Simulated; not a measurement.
**Geometry relaxation, with input and output: C$_{2}$H$_{10}$AlN (part 2 of 2)**

C$_{2}$H$_{10}$AlN; RKS PBE0-D4/def2-TZVP. The geometry is a transition state displaced along its imaginary mode. The reaction was set up to form Al1–N6 and H2–H5 and to break Al1–H2 and H5–N6 (atoms counted from 1 in the order of the input); sticks are drawn by distance alone.

Geometry of the input (Å):
```
Al 0.1929  0.1554  -0.0314
H  0.3436  1.6723  0.7264
C  -0.1962  0.3712  -1.9368
C  1.4456  -1.1327  0.7431
H  -0.8362  1.1402  1.1525
N  -1.4413  0.3563  1.0842
H  0.7279  0.6890  -2.4342
H  -0.9373  1.1567  -2.1179
H  -0.5375  -0.5370  -2.4383
H  1.5081  -1.0370  1.8324
H  2.4450  -0.9116  0.3489
H  1.2291  -2.1775  0.5080
H  -2.3603  0.4823  0.6484
H  -1.5834  -0.2278  1.9144
```

Trajectory as extended XYZ, continued:
```
14
Properties=species:S:1:pos:R:3:forces:R:3 step=7 energy=-10319.40097
Al    0.4406    0.5072    0.0104   -0.1811   0.0081   0.1227
H     0.8210    1.9643    0.5906    0.0603  -0.0087  -0.0453
C    -0.1829    0.3802   -1.8641    0.0085  -0.0871  -0.0174
C     1.4053   -1.0648    0.7290   -0.0152  -0.0597  -0.0637
H    -1.4742    1.2000    1.6190   -0.0281  -0.3784  -0.2123
N    -1.3804    0.3555    1.0480    0.0290   0.2023   0.1613
H     0.6471    0.5470   -2.5610   -0.0324  -0.0085   0.0008
H    -0.9671    1.0953   -2.1431    0.0582  -0.0170   0.0612
H    -0.5653   -0.6287   -2.0772    0.0227   0.0945  -0.0137
H     1.4777   -1.1080    1.8230   -0.0220   0.0543  -0.0623
H     2.4342   -1.0920    0.3515   -0.0139  -0.0206   0.0179
H     0.9303   -1.9978    0.3924    0.0593   0.0570   0.0452
H    -2.1766    0.2971    0.4215    0.0191   0.0676   0.0100
H    -1.4097   -0.4553    1.6597    0.0355   0.0962  -0.0043
14
Properties=species:S:1:pos:R:3:forces:R:3 step=10 energy=-10319.41416
Al    0.4337    0.4966    0.0087    0.0022  -0.0077  -0.0062
H     0.8681    1.9522    0.5480   -0.0005   0.0028   0.0014
C    -0.1959    0.3886   -1.8632    0.0038   0.0023   0.0047
C     1.4073   -1.0591    0.7462   -0.0012   0.0057  -0.0022
H    -1.5060    1.1370    1.6361    0.0016   0.0007   0.0013
N    -1.3749    0.3335    1.0313   -0.0017   0.0017   0.0016
H     0.6372    0.5088   -2.5645   -0.0010  -0.0018  -0.0007
H    -0.9208    1.1716   -2.1147    0.0018  -0.0005   0.0000
H    -0.6583   -0.5775   -2.0983   -0.0026   0.0015   0.0013
H     1.5113   -1.0198    1.8367    0.0006   0.0008  -0.0013
H     2.4252   -1.1118    0.3446   -0.0005  -0.0012   0.0003
H     0.9284   -2.0129    0.4942   -0.0002   0.0006   0.0029
H    -2.1577    0.2937    0.3872   -0.0008  -0.0007  -0.0007
H    -1.3976   -0.5011    1.6075   -0.0014  -0.0044  -0.0024
14
Properties=species:S:1:pos:R:3:forces:R:3 step=12 energy=-10319.41474
Al    0.4333    0.4984    0.0064    0.0119  -0.0088  -0.0124
H     0.8633    1.9573    0.5417   -0.0068  -0.0033  -0.0002
C    -0.1984    0.3866   -1.8649   -0.0032   0.0033  -0.0016
C     1.4126   -1.0495    0.7540   -0.0036   0.0052   0.0060
H    -1.4831    1.0927    1.6800    0.0004  -0.0333  -0.0234
N    -1.3751    0.3249    1.0249   -0.0332  -0.0114   0.0272
H     0.6360    0.4746   -2.5698   -0.0087  -0.0022   0.0075
H    -0.9003    1.1893   -2.1214    0.0097  -0.0099   0.0004
H    -0.6918   -0.5668   -2.0904    0.0070   0.0073   0.0035
H     1.5304   -0.9889    1.8425    0.0015  -0.0021  -0.0100
H     2.4251   -1.1140    0.3404   -0.0052   0.0005   0.0019
H     0.9273   -2.0068    0.5279    0.0025   0.0062  -0.0016
H    -2.1599    0.3468    0.3808    0.0312   0.0032   0.0330
H    -1.4194   -0.5448    1.5477   -0.0035   0.0453  -0.0303
14
Properties=species:S:1:pos:R:3:forces:R:3 step=14 energy=-10319.41564
Al    0.4302    0.5013    0.0062   -0.0053   0.0109   0.0061
H     0.8476    1.9639    0.5408    0.0033   0.0003  -0.0019
C    -0.1953    0.3779   -1.8648    0.0024  -0.0052  -0.0002
C     1.4140   -1.0426    0.7521    0.0055  -0.0006  -0.0029
H    -1.4598    1.0653    1.7192    0.0042   0.0025   0.0068
N    -1.3776    0.3274    1.0284   -0.0032  -0.0008  -0.0075
H     0.6428    0.4556   -2.5658    0.0058  -0.0001  -0.0027
H    -0.8932    1.1786   -2.1344   -0.0080   0.0068  -0.0010
H    -0.6886   -0.5769   -2.0818   -0.0050  -0.0059  -0.0037
H     1.5326   -0.9892    1.8401   -0.0007   0.0013   0.0100
H     2.4262   -1.1017    0.3373    0.0030   0.0004  -0.0014
H     0.9317   -1.9995    0.5192   -0.0020  -0.0052   0.0003
H    -2.1655    0.4027    0.3939    0.0014   0.0056  -0.0010
H    -1.4450   -0.5631    1.5094   -0.0014  -0.0100  -0.0010
14
Properties=species:S:1:pos:R:3:forces:R:3 step=16 energy=-10319.41792
Al    0.4274    0.5037    0.0028   -0.0098   0.0058   0.0062
H     0.8369    1.9718    0.5283    0.0010   0.0003  -0.0037
C    -0.1980    0.3643   -1.8677    0.0043  -0.0085  -0.0040
C     1.4193   -1.0304    0.7592    0.0015  -0.0023  -0.0026
H    -1.4096    0.9917    1.7949   -0.0009  -0.0646  -0.0597
N    -1.3784    0.3277    1.0262   -0.0502  -0.0053   0.0350
H     0.6417    0.4328   -2.5683   -0.0038   0.0004   0.0028
H    -0.8934    1.1647   -2.1454   -0.0012   0.0000   0.0005
H    -0.6940   -0.5912   -2.0767   -0.0004   0.0029  -0.0013
H     1.5364   -0.9712    1.8473   -0.0012   0.0015   0.0027
H     2.4322   -1.0861    0.3453   -0.0006   0.0015   0.0012
H     0.9425   -1.9914    0.5307    0.0015   0.0002   0.0022
H    -2.1661    0.5193    0.4132    0.0606  -0.0086   0.0558
H    -1.4966   -0.6060    1.4099   -0.0009   0.0767  -0.0353
14
Properties=species:S:1:pos:R:3:forces:R:3 step=18 energy=-10319.42203
Al    0.4235    0.5050   -0.0033    0.0077  -0.0122  -0.0092
H     0.8325    1.9804    0.5016   -0.0144   0.0001   0.0041
C    -0.2037    0.3447   -1.8717   -0.0071   0.0028   0.0016
C     1.4245   -1.0144    0.7715   -0.0032   0.0020   0.0074
H    -1.3425    0.8662    1.8849   -0.0222  -0.0978  -0.1288
N    -1.3769    0.3275    1.0218   -0.0949  -0.0006   0.0615
H     0.6341    0.4148   -2.5742    0.0010  -0.0013   0.0019
H    -0.9038    1.1405   -2.1522    0.0011  -0.0047  -0.0027
H    -0.6959   -0.6136   -2.0754    0.0006   0.0001   0.0009
H     1.5324   -0.9435    1.8600    0.0010  -0.0020  -0.0026
H     2.4411   -1.0628    0.3661    0.0006   0.0020  -0.0003
H     0.9598   -1.9827    0.5492    0.0008   0.0013   0.0011
H    -2.1500    0.6800    0.4608    0.1129  -0.0498   0.1060
H    -1.5750   -0.6424    1.2607    0.0162   0.1601  -0.0407
14
Properties=species:S:1:pos:R:3:forces:R:3 step=20 energy=-10319.42528
Al    0.4157    0.5046   -0.0051    0.0342   0.0032  -0.0184
H     0.8107    1.9862    0.4928   -0.0103   0.0026   0.0040
C    -0.2024    0.3280   -1.8750   -0.0210   0.0069   0.0095
C     1.4312   -1.0027    0.7747   -0.0163  -0.0003   0.0129
H    -1.3018    0.7667    1.9407   -0.0280  -0.0929  -0.1630
N    -1.3799    0.3316    1.0228   -0.1293  -0.0076   0.0590
H     0.6380    0.3927   -2.5748    0.0058  -0.0011   0.0079
H    -0.9025    1.1199   -2.1658   -0.0023  -0.0043  -0.0049
H    -0.6925   -0.6327   -2.0718   -0.0029  -0.0046  -0.0035
H     1.5391   -0.9278    1.8627    0.0023  -0.0036   0.0034
H     2.4480   -1.0452    0.3688   -0.0052   0.0090  -0.0040
H     0.9733   -1.9748    0.5560    0.0020  -0.0034   0.0028
H    -2.1333    0.7971    0.5182    0.1426  -0.0895   0.1159
H    -1.6436   -0.6437    1.1556    0.0284   0.1858  -0.0215
14
Properties=species:S:1:pos:R:3:forces:R:3 step=22 energy=-10319.42981
Al    0.4175    0.5072   -0.0100    0.0020   0.0112   0.0048
H     0.8003    1.9950    0.4817   -0.0026  -0.0082  -0.0036
C    -0.2077    0.3153   -1.8759   -0.0004  -0.0007   0.0013
C     1.4340   -0.9915    0.7841   -0.0008   0.0017  -0.0005
H    -1.2691    0.6551    1.9721    0.0013  -0.0033   0.0034
N    -1.3759    0.3322    1.0163    0.0065  -0.0051  -0.0032
H     0.6315    0.3808   -2.5773    0.0006  -0.0009   0.0001
H    -0.9140    1.0997   -2.1711   -0.0008  -0.0017  -0.0010
H    -0.6908   -0.6505   -2.0652   -0.0003  -0.0010  -0.0011
H     1.5426   -0.9081    1.8715    0.0000   0.0008   0.0002
H     2.4505   -1.0330    0.3777    0.0004   0.0005  -0.0001
H     0.9797   -1.9670    0.5731    0.0012  -0.0010   0.0015
H    -2.0983    0.8937    0.5778   -0.0007   0.0073   0.0036
H    -1.7000   -0.6289    1.0447   -0.0062   0.0003  -0.0054
14
Properties=species:S:1:pos:R:3:forces:R:3 step=24 energy=-10319.42990
Al    0.4174    0.5072   -0.0101    0.0017   0.0101   0.0044
H     0.7999    1.9951    0.4813   -0.0025  -0.0075  -0.0034
C    -0.2077    0.3148   -1.8760   -0.0004  -0.0006   0.0013
C     1.4341   -0.9911    0.7844   -0.0007   0.0017  -0.0005
H    -1.2680    0.6510    1.9733    0.0012  -0.0035   0.0028
N    -1.3759    0.3323    1.0162    0.0056  -0.0048  -0.0028
H     0.6315    0.3804   -2.5773    0.0005  -0.0009   0.0001
H    -0.9143    1.0989   -2.1713   -0.0008  -0.0016  -0.0010
H    -0.6906   -0.6512   -2.0651   -0.0002  -0.0009  -0.0010
H     1.5429   -0.9074    1.8717    0.0001   0.0008   0.0002
H     2.4507   -1.0325    0.3778    0.0004   0.0005  -0.0001
H     0.9801   -1.9668    0.5738    0.0011  -0.0008   0.0014
H    -2.0972    0.8973    0.5803   -0.0002   0.0068   0.0038
H    -1.7025   -0.6282    1.0409   -0.0058   0.0008  -0.0053
14
Properties=species:S:1:pos:R:3:forces:R:3 step=27 energy=-10319.43188
Al    0.4143    0.5080   -0.0131   -0.0018   0.0000   0.0012
H     0.7881    2.0000    0.4702    0.0012   0.0005  -0.0008
C    -0.2094    0.2999   -1.8778    0.0006  -0.0003  -0.0002
C     1.4391   -0.9796    0.7911    0.0007   0.0006  -0.0005
H    -1.2418    0.5303    1.9990    0.0002  -0.0026   0.0005
N    -1.3775    0.3342    1.0127   -0.0002  -0.0010  -0.0004
H     0.6294    0.3710   -2.5790   -0.0001  -0.0001  -0.0003
H    -0.9249    1.0739   -2.1781   -0.0002  -0.0006  -0.0001
H    -0.6811   -0.6726   -2.0620    0.0004  -0.0004   0.0002
H     1.5539   -0.8837    1.8768    0.0002   0.0007   0.0000
H     2.4535   -1.0210    0.3793    0.0001  -0.0001   0.0000
H     0.9882   -1.9595    0.5939    0.0001   0.0004   0.0005
H    -2.0593    0.9960    0.6566    0.0008   0.0021   0.0019
H    -1.7724   -0.5970    0.9302   -0.0019   0.0009  -0.0021
14
Properties=species:S:1:pos:R:3:forces:R:3 step=29 energy=-10319.43213
Al    0.4143    0.5085   -0.0143   -0.0102  -0.0001   0.0056
H     0.7839    2.0023    0.4668    0.0045  -0.0004  -0.0025
C    -0.2100    0.2949   -1.8782    0.0033   0.0000  -0.0021
C     1.4405   -0.9759    0.7939    0.0037   0.0011  -0.0016
H    -1.2343    0.4867    2.0048   -0.0086  -0.0074  -0.0378
N    -1.3775    0.3350    1.0109   -0.0316  -0.0038   0.0174
H     0.6279    0.3712   -2.5800   -0.0011  -0.0003  -0.0018
H    -0.9313    1.0633   -2.1790    0.0011  -0.0009   0.0011
H    -0.6748   -0.6813   -2.0612    0.0012   0.0009   0.0010
H     1.5594   -0.8743    1.8787   -0.0003   0.0009  -0.0014
H     2.4534   -1.0197    0.3785    0.0006  -0.0017   0.0009
H     0.9886   -1.9566    0.6036    0.0000   0.0017  -0.0002
H    -2.0440    1.0284    0.6845    0.0244  -0.0272   0.0158
H    -1.7959   -0.5827    0.8909    0.0127   0.0372   0.0056
14
Properties=species:S:1:pos:R:3:forces:R:3 step=31 energy=-10319.43227
Al    0.4125    0.5086   -0.0144    0.0022   0.0008   0.0001
H     0.7845    2.0030    0.4633   -0.0015  -0.0009  -0.0001
C    -0.2097    0.2917   -1.8786   -0.0008  -0.0006   0.0000
C     1.4414   -0.9732    0.7951   -0.0005  -0.0003   0.0005
H    -1.2322    0.4588    2.0074   -0.0036  -0.0022  -0.0134
N    -1.3793    0.3354    1.0107   -0.0098  -0.0001   0.0057
H     0.6282    0.3715   -2.5800    0.0000   0.0002  -0.0003
H    -0.9344    1.0566   -2.1801    0.0002  -0.0002   0.0000
H    -0.6698   -0.6867   -2.0611    0.0003   0.0004   0.0001
H     1.5644   -0.8676    1.8791    0.0000   0.0002  -0.0005
H     2.4528   -1.0186    0.3762    0.0001  -0.0003   0.0000
H     0.9887   -1.9545    0.6101    0.0002   0.0000   0.0001
H    -2.0354    1.0467    0.7043    0.0084  -0.0104   0.0056
H    -1.8118   -0.5718    0.8679    0.0049   0.0133   0.0023
14
Properties=species:S:1:pos:R:3:forces:R:3 step=33 energy=-10319.43229
Al    0.4127    0.5088   -0.0147   -0.0005  -0.0002   0.0003
H     0.7834    2.0036    0.4625    0.0001   0.0001  -0.0002
C    -0.2096    0.2905   -1.8787    0.0005  -0.0002  -0.0003
C     1.4417   -0.9724    0.7959    0.0006   0.0004   0.0000
H    -1.2312    0.4474    2.0077   -0.0001   0.0000   0.0002
N    -1.3793    0.3357    1.0101    0.0000  -0.0003   0.0000
H     0.6277    0.3733   -2.5805   -0.0002   0.0000  -0.0003
H    -0.9369    1.0531   -2.1797    0.0000   0.0001   0.0001
H    -0.6666   -0.6893   -2.0613    0.0001   0.0001   0.0002
H     1.5668   -0.8644    1.8794    0.0000   0.0001  -0.0001
H     2.4522   -1.0198    0.3751    0.0000  -0.0003   0.0001
H     0.9877   -1.9537    0.6140   -0.0002   0.0001  -0.0001
H    -2.0310    1.0540    0.7119   -0.0001   0.0002   0.0000
H    -1.8175   -0.5669    0.8580   -0.0002   0.0000   0.0000
```

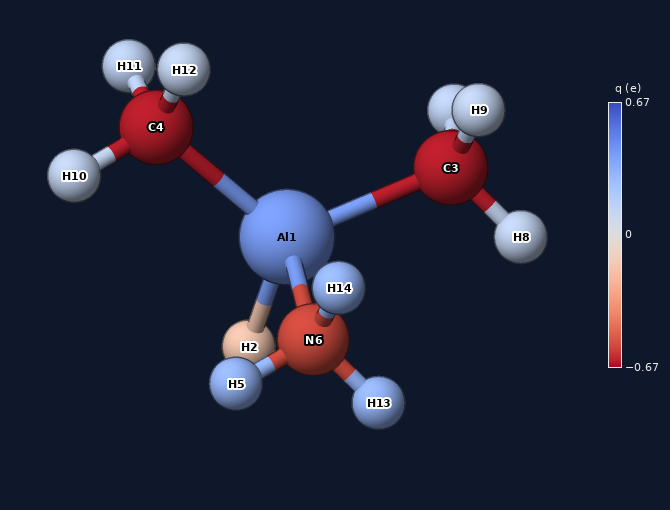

**Figure 1.** Mulliken charges, as the colour of each atom (ball-and-stick view, seen at a tilt; atoms are numbered from 1 in the order of the input). By element: Al +0.40, H −0.16 to +0.29, C −0.64 and N −0.55 e.

Results in brief:

```tsv
quantity	value
outcome	converged
total energy	−10319.4323 eV
mean-field energy	−10319.2334 eV
dispersion energy	−0.1989 eV
SCF solution under orbital rotations	stable
largest force (length of the vector) at the end	0.001 eV/Å
dipole moment	5.08 D
hardware	4 threads of Arm Neoverse V2, 23 GiB of memory available, shared host
wall time	82 s (CPU time 4.9 min)
peak memory	0.46 GiB
```
